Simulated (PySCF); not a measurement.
Single-point calculation, with input and output: CH$_{3}$AlBr

CH$_{3}$AlBr, multiplicity 2, SMILES [CH3][Al][Br], computed with RPA (BLYP)/ccECP-aug-cc-pVDZ, UKS, core potentials ccecp (PySCF 2.14.0).

The geometry comes from this level: PBE0-D4/def2-TZVP.

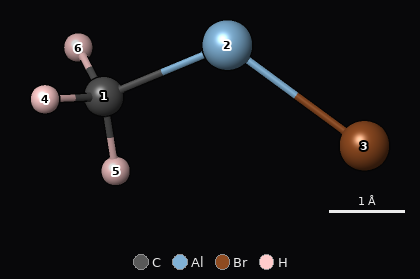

*The structure as given in the input (ball-and-stick view, seen at a tilt; atoms are numbered from 1 in the order of the input). Sticks mark near contacts.*

Bond lengths as drawn: Al–Br 2.29 Å, Al–C 1.96 Å and C–H 1.09 Å.

Input (run.py)
```python
# [CH3][Al][Br]
from pyscf import gto, dft
from pyscf.gw.urpa import URPA

mol = gto.M(
    atom='''
C       -0.392100       0.512200      -0.308600
Al       1.119900      -0.742300      -0.306600
Br       1.361500      -2.105700       1.514100
H       -0.031400       1.541900      -0.384000
H       -0.975800       0.403700       0.608700
H       -1.039900       0.326200      -1.169800
''',
    charge=0,
    spin=1,
    basis='ccecp-aug-cc-pvdz',
    max_memory=1860,
    ecp='ccecp',
    verbose=3,
)

mf = dft.UKS(mol, xc='blyp')
mf.grids.level = 4
mf.conv_tol = 1e-10
mf.kernel()
if not mf.converged:
    mf = mf.newton().run(mf.mo_coeff, mf.mo_occ)

rpa = URPA(mf)
rpa.kernel()
e_exx = mf.to_hf().energy_tot(mf.make_rdm1())
etot = e_exx + rpa.e_corr
print('E = %.10f Eh' % etot)
```

Command:
```bash
OMP_NUM_THREADS=1 python run.py
```

The program's output
```
WARN: HOMO -0.176348701683998 >= LUMO -0.176348701683998

converged SCF energy = -22.8170830288637  <S^2> = 0.75240512  2S+1 = 2.0024037

WARN: Even tempered Gaussians are generated as DF auxbasis for  C H Br Al

E(URPA) = -22.9072015755686  E_corr = -0.549729747841921  E_hf = -22.3574718277267
E = -22.9072078976 Eh
```

Results in brief

- outcome: converged
- total energy: −22.907208 hartree
- SCF energy: −22.817083 hartree
- correlation energy: −0.549730 hartree
- basis functions: 93
- ⟨S²⟩: 0.752
- hardware: 1 thread of Arm Neoverse V2, 24 GiB of memory available, shared host
- wall time: 21 s
- peak memory: 0.46 GiB
